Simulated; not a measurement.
# Density-of-states calculation, with input and output: AlGaAs2

The run: density-of-states calculation of AlGaAs2 (16 atoms in the cell). Method and program: DFT PBE, scalar-relativistic, plane waves, PAW, no spin polarisation.

The structure was made by swapping elements on the sites of another compound; it need not be a known phase. It belongs to a series of runs on one base structure; here: Al and Ga exchanged on 2 pairs of sites drawn at random in a supercell of the crystal, relaxed.

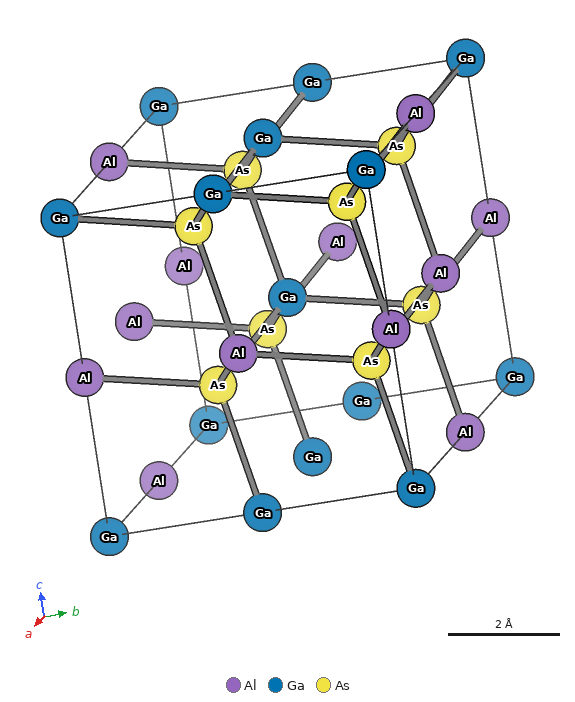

The structure as given in the input (ball-and-stick view of the cell of the calculation, seen slightly off an axis). An atom can appear more than once, as a periodic image. Near neighbours in the periodic cell (some may lie outside the picture): Al has 4 As at 2.48 Å; Ga has 4 As at 2.48 to 2.49 Å; As has 2 Al at 2.48 Å and 2 Ga at 2.49 Å; As has 1 Al at 2.48 Å and 3 Ga at 2.48 to 2.49 Å; As has 3 Al at 2.48 Å and 1 Ga at 2.49 Å.

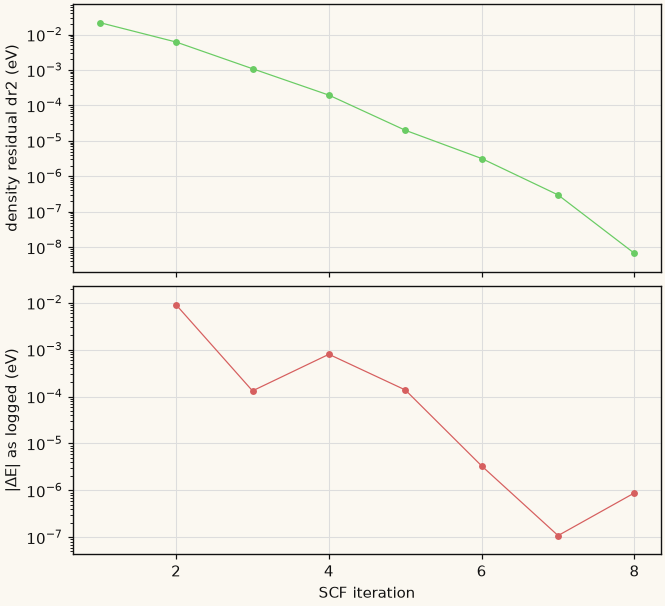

Convergence of the self-consistent field: density residual dr2 and size of the energy change against the SCF iteration. The residual falls at every step.

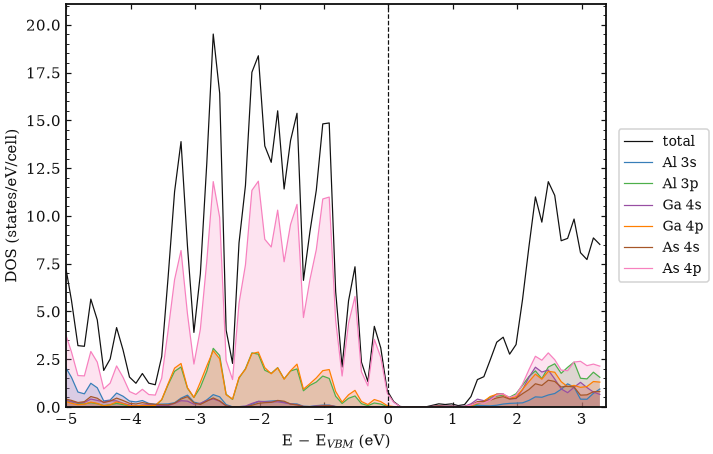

Density of states (projected on Löwdin-orthogonalised atomic shells), with energies from the valence-band top. There is a gap of 0.76 eV on the k-point mesh.

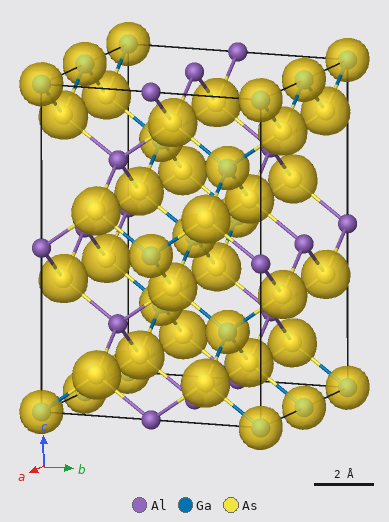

Isosurface of the valence charge density (pseudo) at 0.8 e/Å³ (yellow), seen slightly off an axis. Sticks mark near contacts. The outline is the cell set on symmetry axes. At this value the density breaks into separate islands; it holds about 70 % of the electrons treated as valence (semicore included). It is pinched off along the Al–As (2.48 Å) and Ga–As (2.48 Å) contacts. On the grid the lowest density along these lines, outside the cores, is 0.34 e/Å³ (Al–As, 2.48 Å) and 0.45 e/Å³ (Ga–As, 2.48 Å). In a PAW calculation such maps are meaningful between the atoms, not at the nuclei.

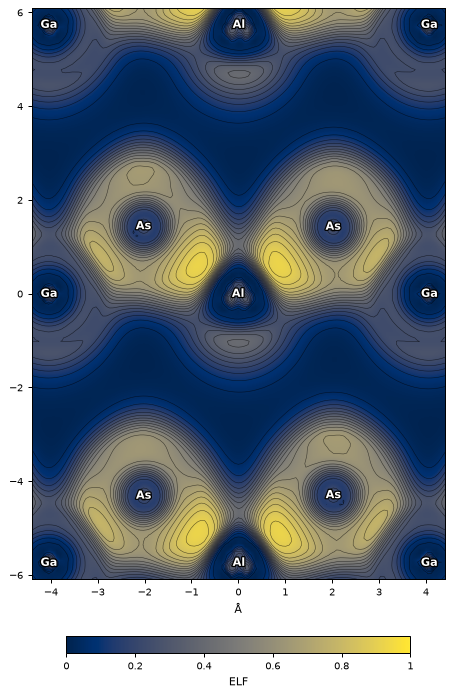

Electron localisation function on the (100) plane of the conventional cell. Atoms in the plane: Al, Ga and As.

The input and output of the run follow.

## The input
```yaml
crystal:
  lattice:
    - [4.057264, 2.342488, -6.62083]
    - [-0.001298, -4.685589, -6.62186]
    - [-4.058708, 2.341824, -6.621971]
  atoms:
    - { symbol: Al, position: [6.40817e-05, 0.5019213192, 0.4983397931] }
    - { symbol: Ga, position: [0.5001111796, 0.5014471557, 0.9989372046] }
    - { symbol: Al, position: [0.5007528974, 0.0006110571, 0.49913895] }
    - { symbol: Ga, position: [0.9997334334, 0.0003534724, 0.9991695878] }
    - { symbol: Al, position: [0.5000816744, 0.9999861142, 0.0003602076] }
    - { symbol: Al, position: [0.0007421865, 0.0011108075, 0.4986178111] }
    - { symbol: Ga, position: [0.0004864992, 0.500537512, 0.9989860237] }
    - { symbol: Ga, position: [0.5000875181, 0.5007625991, 0.4988020167] }
    - { symbol: As, position: [0.8760867936, 0.3754980292, 0.3748260956] }
    - { symbol: As, position: [0.3759321372, 0.3745471097, 0.8746260866] }
    - { symbol: As, position: [0.3750540547, 0.8769136613, 0.3743711282] }
    - { symbol: As, position: [0.8743053361, 0.876380977, 0.8731479916] }
    - { symbol: As, position: [0.3757405339, 0.8770668989, 0.8736613841] }
    - { symbol: As, position: [0.8750132541, 0.8759872192, 0.3752845465] }
    - { symbol: As, position: [0.875642817, 0.3762381402, 0.8728542231] }
    - { symbol: As, position: [0.3743343343, 0.3750883872, 0.3747755944] }
basis:
  ecutwfc: 420
kpoints:
  mp_grid: { grid: [4, 4, 4] }
hamiltonian:
  xc: pbe
scf:
  occupations: { method: gaussian, width: 0.02 }
  n_extra_bands: 8
output:
  forces: true
  stress: true
  eigenvalues: true
  populations: true
  dos:
    method: { smearing: { sigma: 0.1, scheme: gaussian } }
    projected: true
    de: 0.02
  write_density: true
  write_potential: true
  elf: true
  volumetric_format: npy
```

Launched with:
```bash
dft run input.yaml --threads 4 --pin off --max-ram 9216MiB --backend cpu --events-out ev --progress --plain --runs-dir out
```

## The program's output
```
scf.n_extra_bands = 8 over 92 filled bands (N_el = 184.0): the run solves 100 bands
Engine: dft, x86_64-unknown-linux-gnu
Pseudopotentials: kind: paw
Pseudopotential: Al, paw, valence charge 3, recommended cutoff 420 eV (normal), Al.paw
Pseudopotential: Ga, paw, valence charge 13, recommended cutoff 420 eV (normal), Ga.paw
Pseudopotential: As, paw, valence charge 15, recommended cutoff 420 eV (normal), As.paw
Functional definition: PBE
  parameter kappa = 0.804
  parameter beta = 0.06672455060314922
  exchange = pbe_x(kappa = kappa, mu = beta*pi^2/3)
  correlation = pbe_c(beta = beta)
Crystal: 16 atoms, lattice volume = 377.673 Å³
Basis set: ecut = 420 eV, 7391 PW (Γ), exchange–correlation on 120×120×120 points (8 copies of the dense FFT grid, shifted against one another)
Bands: 100, of which v1, the nominal top of the filled ones, is band 92 counted from 1 (91 counted from 0)
Symmetry: 1 space group operations
Space group: P1 (ITA 1), of the structure as read, at distance tolerance 7.2e-5 Å
k-points: 36 of 64 (time reversal used)
Non-local potential: Al, projectors of the file, l = 0: 2, l = 1: 2, l = 2: 1
Non-local potential: Ga, projectors of the file, l = 0: 2, l = 1: 2, l = 2: 3, l = 3: 1
Non-local potential: As, projectors of the file, l = 0: 2, l = 1: 2, l = 2: 3, l = 3: 1
PAW form: soft (Blöchl's): semilocal exchange-correlation on the pseudo side does not see the compensation charge
PAW one-centre angular grid: Al, 110 points (default); XC on 64 Gauss nodes
PAW one-centre angular grid: Ga, 590 points (default); XC on 64 Gauss nodes
PAW one-centre angular grid: As, 590 points (default); XC on 64 Gauss nodes
Initial density: superposition of atomic densities (neutral atoms: chi_scale 0, normalization atom), corrected by the library's trained network
Initial wavefunctions: pseudopotential atomic-orbital guess
Functional: x = pbe(κ = 0.804, μ = 0.2195149727645171), c = pbe(β = 0.06672455060314922)
SCF iter   1: F=—  HF=-56137.840123 eV  |F-HF|=—  |Δ(HF+E_count)|=         —  Δρ=1.70e-3  dr2=2.18e-2  ethr=1.77e-3  ⟨swp⟩=6.1  Hψ=13844  notcnv=0
preconditioner: auto → Resta (q_TF=auto, 2.420 Å⁻¹)  ε∞=4.0  [insulator: Δε(μ)=0.745 eV  Ē_g=11.224 eV  σ=0.020 eV  W_gap=1.00  n_scr=88 (ndim 8)  ℏωp=19.5 eV  f_vac=0.047  D(μ)=0.00/eV (n_scr^D=0)  ε∞_Penn≈4.0]
SCF iter   2: F=—  HF=-56137.831129 eV  |F-HF|=—  |Δ(HF+E_count)|=   8.99e-3  Δρ=9.36e-4  dr2=6.17e-3  ethr=1.18e-5  ⟨swp⟩=2.0  Hψ=6504  notcnv=0  defer=83
SCF iter   3: F=—  HF=-56137.830997 eV  |F-HF|=—  |Δ(HF+E_count)|=   1.32e-4  Δρ=5.90e-4  dr2=1.09e-3  ethr=3.35e-6  ⟨swp⟩=2.0  Hψ=5592  notcnv=0  defer=83
SCF iter   4: F=—  HF=-56137.830203 eV  |F-HF|=—  |Δ(HF+E_count)|=   7.94e-4  Δρ=1.91e-4  dr2=1.96e-4  ethr=5.90e-7  ⟨swp⟩=2.0  Hψ=5388  notcnv=0  defer=83
SCF iter   5: F=—  HF=-56137.830340 eV  |F-HF|=—  |Δ(HF+E_count)|=   1.38e-4  Δρ=7.46e-5  dr2=2.00e-5  ethr=1.07e-7  ⟨swp⟩=2.0  Hψ=6828  notcnv=0  defer=83
SCF iter   6: F=—  HF=-56137.830337 eV  |F-HF|=—  |Δ(HF+E_count)|=   3.32e-6  Δρ=2.70e-5  dr2=3.19e-6  ethr=1.09e-8  ⟨swp⟩=2.0  Hψ=6828  notcnv=0  defer=83
SCF iter   7: F=—  HF=-56137.830337 eV  |F-HF|=—  |Δ(HF+E_count)|=   1.09e-7  Δρ=1.04e-5  dr2=3.00e-7  ethr=1.73e-9  ⟨swp⟩=2.0  Hψ=6828  notcnv=0  defer=83
SCF iter   8: F=-56137.830338 eV  HF=-56137.830338 eV  |F-HF|=1.40e-8  |Δ(HF+E_count)|=   8.85e-7  Δρ=1.37e-6  dr2=6.73e-9  ethr=5.43e-11  ⟨swp⟩=12.2  Hψ=24101  notcnv=0
SCF 1 converged in 8 iterations: F = -56137.830338 eV  dr2 = 6.73e-9
  greatest PAW one-centre occupation: 0.999 electrons in one spin orbital (limit 2), on the As atom at site 14 (counted from 0), in its partial waves of l = 2
SCF converged after 8 iterations
Free energy (F): -56137.830338 eV
Harris-Foulkes:  -56137.830338 eV  (|F-HF|=1.40e-8)
Internal energy: -56137.830338 eV  (E = F + TS)
E sigma→0 (E₀):  -56137.830338 eV
Fermi energy:    7.145406 eV
--- Per-component energies (eV) ---
  E_band       = -2423.412713
  E_kinetic    = 1375.805391
  E_local      = -25723.065042  (includes V_loc(G=0)·N_el)
  E_nonlocal   = -3622.415876
  E_hartree    = 13167.342752
  E_xc         = -1065.583384
  E_vxc        = -977.486869  (∫ρ·V_xc dr)
  E_paw        = -24510.867076  (= ΣΔE_a)
  E_vpaw       = 189.064560  (= ΣTr[D̂ρ^β])
  E_aug_tail   = -0.000409  (compensation charges beyond the density's cutoff)
  E_ewald      = -15759.046694
  E_smearing   = -0.000000  (= −TS)
  E_closure    = -0.000000  (closes the sum)
  Σ components = -56137.830338   (vs F -56137.830338, Δ=0.00e0)
--- Forces (eV/Å), atoms counted from 1 ---
  atom   1  Al    -0.00008721     0.00236244    -0.01947295
  atom   2  Ga    -0.00583180     0.00424935    -0.01400529
  atom   3  Al    -0.00357380    -0.00015099    -0.01116665
  atom   4  Ga     0.00398487    -0.00214578    -0.02817563
  atom   5  Al     0.00202404    -0.00447705    -0.01685594
  atom   6  Al    -0.00295305     0.00412205    -0.01078026
  atom   7  Ga    -0.00969249    -0.00449984    -0.02095260
  atom   8  Ga     0.00092730     0.00238156    -0.02530879
  atom   9  As     0.00101004    -0.00260473     0.02684009
  atom  10  As     0.00291706    -0.00016336     0.01712406
  atom  11  As     0.00041458    -0.00094761     0.01884192
  atom  12  As     0.00204947     0.00346573     0.01046812
  atom  13  As     0.00194055    -0.00046589     0.02479374
  atom  14  As     0.00131132     0.00009980     0.01901544
  atom  15  As     0.00196949     0.00150454     0.01725135
  atom  16  As     0.00358946    -0.00273036     0.01238244
  max |Σ_I F_I| component: 9.40e-7 eV/Å
--- Stress (GPa, compression-positive) ---
       -0.058242       0.006881      -0.006056
        0.006881      -0.057211       0.000115
       -0.006056       0.000123       0.100188
  P = ⅓ Tr σ = -0.0051 GPa (-0.051 kbar)
--- Band table (eV; the first three rows and the last of 36) ---
  k-point 0: bands = ["-28.0400", "-28.0398", "-28.0395", "-28.0391", "-28.0166", "-28.0165", "-28.0165", "-28.0164", "-28.0164", "-28.0161", "-27.9750", "-27.9746", "-27.9733", "-27.9730", "-27.9728", "-27.9720", "-27.9715", "-27.9705", "-27.9534", "-27.9530", "-27.9516", "-27.9508", "-27.9496", "-27.9492", "-27.9480", "-27.9472", "-27.9426", "-27.9422", "-27.9410", "-27.9401", "-27.9081", "-27.9076", "-27.8974", "-27.8973", "-27.8971", "-27.8970", "-27.8795", "-27.8790", "-27.8787", "-27.8786", "-7.8164", "-7.8060", "-7.7964", "-7.7880", "-7.7811", "-7.7707", "-7.7434", "-7.7414", "-7.7361", "-7.7346", "-7.7268", "-7.7244", "-7.7062", "-7.7042", "-7.6994", "-7.6959", "-7.6896", "-7.6859", "-7.6822", "-7.6791", "-5.2725", "-3.8830", "-3.7891", "-3.7872", "-3.6948", "-3.1932", "-3.1925", "-3.1911", "0.4129", "0.4813", "0.5747", "0.8435", "1.1723", "1.2128", "1.2548", "4.4625", "4.4626", "4.4647", "4.4653", "4.4687", "4.4689", "5.7816", "5.7835", "5.7902", "5.8110", "5.8428", "5.8672", "5.8750", "5.8764", "6.7514", "6.7567", "6.7652", "7.5257", "7.7338", "8.0167", "8.1271", "8.3018", "8.3098", "8.3107", "8.6631"]
  k-point 1: bands = ["-28.0400", "-28.0398", "-28.0395", "-28.0391", "-28.0166", "-28.0165", "-28.0165", "-28.0164", "-28.0164", "-28.0161", "-27.9750", "-27.9746", "-27.9733", "-27.9731", "-27.9728", "-27.9720", "-27.9715", "-27.9705", "-27.9534", "-27.9530", "-27.9516", "-27.9508", "-27.9496", "-27.9492", "-27.9481", "-27.9472", "-27.9426", "-27.9422", "-27.9410", "-27.9401", "-27.9081", "-27.9076", "-27.8974", "-27.8973", "-27.8971", "-27.8970", "-27.8795", "-27.8790", "-27.8787", "-27.8786", "-7.8158", "-7.8033", "-7.7954", "-7.7866", "-7.7801", "-7.7706", "-7.7482", "-7.7414", "-7.7363", "-7.7342", "-7.7275", "-7.7249", "-7.7051", "-7.7032", "-7.6998", "-7.6973", "-7.6898", "-7.6868", "-7.6822", "-7.6798", "-5.1167", "-4.1090", "-3.7789", "-3.7255", "-3.6610", "-3.3235", "-3.3072", "-3.2928", "0.6453", "0.6624", "0.7948", "1.1359", "1.4106", "1.4260", "1.6568", "4.0360", "4.0472", "4.0597", "4.6117", "4.6171", "4.6230", "4.8639", "4.9056", "4.9316", "5.0993", "5.5323", "5.5566", "5.5853", "5.9261", "5.9333", "6.5783", "6.5838", "8.1567", "8.4145", "8.5641", "8.6279", "8.7918", "9.0157", "9.0975", "9.4307"]
  k-point 2: bands = ["-28.0400", "-28.0397", "-28.0395", "-28.0391", "-28.0166", "-28.0165", "-28.0165", "-28.0164", "-28.0164", "-28.0161", "-27.9750", "-27.9746", "-27.9733", "-27.9731", "-27.9728", "-27.9721", "-27.9715", "-27.9705", "-27.9534", "-27.9530", "-27.9516", "-27.9508", "-27.9496", "-27.9492", "-27.9481", "-27.9472", "-27.9426", "-27.9422", "-27.9410", "-27.9401", "-27.9081", "-27.9076", "-27.8974", "-27.8973", "-27.8971", "-27.8970", "-27.8795", "-27.8790", "-27.8787", "-27.8786", "-7.8154", "-7.8001", "-7.7945", "-7.7847", "-7.7788", "-7.7707", "-7.7535", "-7.7415", "-7.7367", "-7.7335", "-7.7291", "-7.7249", "-7.7034", "-7.7007", "-7.7006", "-7.7004", "-7.6901", "-7.6877", "-7.6823", "-7.6804", "-4.7422", "-4.6099", "-3.6169", "-3.5896", "-3.5578", "-3.5240", "-3.4929", "-3.4642", "0.8643", "0.8690", "1.0329", "1.4102", "1.6483", "1.6567", "2.9734", "3.2687", "3.8687", "3.8730", "3.9311", "3.9510", "4.0003", "4.0028", "4.9891", "5.0235", "5.0244", "5.0436", "5.0479", "5.0789", "6.1434", "6.1478", "6.2855", "6.2930", "8.4181", "8.6359", "8.9995", "9.0144", "9.0962", "9.2587", "9.2748", "9.4535"]
  k-point 35: bands = ["-28.0397", "-28.0396", "-28.0396", "-28.0395", "-28.0166", "-28.0165", "-28.0165", "-28.0164", "-28.0163", "-28.0162", "-27.9750", "-27.9746", "-27.9732", "-27.9731", "-27.9728", "-27.9721", "-27.9715", "-27.9705", "-27.9534", "-27.9530", "-27.9516", "-27.9508", "-27.9496", "-27.9493", "-27.9481", "-27.9472", "-27.9426", "-27.9422", "-27.9410", "-27.9401", "-27.9080", "-27.9077", "-27.8974", "-27.8973", "-27.8971", "-27.8970", "-27.8792", "-27.8790", "-27.8789", "-27.8787", "-7.8060", "-7.8058", "-7.7908", "-7.7906", "-7.7741", "-7.7740", "-7.7459", "-7.7458", "-7.7360", "-7.7358", "-7.7288", "-7.7287", "-7.7022", "-7.7018", "-7.7007", "-7.7004", "-7.6857", "-7.6856", "-7.6854", "-7.6852", "-4.6758", "-4.6756", "-3.6049", "-3.6045", "-3.5397", "-3.5392", "-3.4828", "-3.4820", "0.8751", "0.8754", "1.2169", "1.2173", "1.6554", "1.6557", "3.1245", "3.1247", "3.8802", "3.8807", "3.9318", "3.9326", "3.9791", "3.9797", "5.0136", "5.0149", "5.0302", "5.0314", "5.0630", "5.0634", "6.2150", "6.2155", "6.2195", "6.2202", "8.5383", "8.5396", "8.8988", "8.9012", "9.2458", "9.2471", "9.3892", "9.3905"]
--- Löwdin populations: 16 sites ---
  site symbol       q [e]
     0     Al      2.6227
     1     Ga     12.9313
     2     Al      2.6179
     3     Ga     12.9266
     4     Al      2.6227
     5     Al      2.6179
     6     Ga     12.9313
     7     Ga     12.9267
     8     As     15.1799
     9     As     15.0990
    10     As     15.2604
    11     As     15.1789
    12     As     15.1796
    13     As     15.2603
    14     As     15.0991
    15     As     15.1790
  spilling = 0.001992 (of n_electrons = 184.000000)
```

## File populations.tsv
```
# site	symbol	l	j	q
# orbitals = lowdin
# n_electrons = 184.000000
# spilling = 0.001992
0	Al	0_3S	-	0.908079
0	Al	1_3P	-	1.714634
1	Ga	0_4S	-	1.142812
1	Ga	1_4P	-	1.799434
1	Ga	2_3D	-	9.989056
2	Al	0_3S	-	0.906326
2	Al	1_3P	-	1.711581
3	Ga	0_4S	-	1.142009
3	Ga	1_4P	-	1.795388
3	Ga	2_3D	-	9.989245
4	Al	0_3S	-	0.908073
4	Al	1_3P	-	1.714635
5	Al	0_3S	-	0.906315
5	Al	1_3P	-	1.711580
6	Ga	0_4S	-	1.142840
6	Ga	1_4P	-	1.799411
6	Ga	2_3D	-	9.989057
7	Ga	0_4S	-	1.142004
7	Ga	1_4P	-	1.795415
7	Ga	2_3D	-	9.989244
8	As	0_4S	-	1.481078
8	As	1_4P	-	3.701917
8	As	2_3D	-	9.996932
9	As	0_4S	-	1.485589
9	As	1_4P	-	3.616336
9	As	2_3D	-	9.997083
10	As	0_4S	-	1.476384
10	As	1_4P	-	3.787222
10	As	2_3D	-	9.996773
11	As	0_4S	-	1.481010
11	As	1_4P	-	3.701008
11	As	2_3D	-	9.996932
12	As	0_4S	-	1.481064
12	As	1_4P	-	3.701632
12	As	2_3D	-	9.996932
13	As	0_4S	-	1.476383
13	As	1_4P	-	3.787160
13	As	2_3D	-	9.996773
14	As	0_4S	-	1.485570
14	As	1_4P	-	3.616409
14	As	2_3D	-	9.997083
15	As	0_4S	-	1.481017
15	As	1_4P	-	3.701077
15	As	2_3D	-	9.996932
```

## Results in brief

- outcome: converged
- space group (tolerance 0.01 Å): Cc (9)
- electrons treated: 184
- free energy: −56137.8303 eV
- Fermi energy: 7.145 eV
- gap on the k-point mesh: 0.76 eV
- pressure: −0.01 GPa
- largest force (length of the vector): 0.029 eV/Å
- hardware: 4 threads of Intel Xeon @ 2.50GHz (Skylake/Cascade Lake), 189 GiB of memory available, shared host
- wall time: 78 s (CPU time 4.9 min)
- peak memory: 1.8 GiB
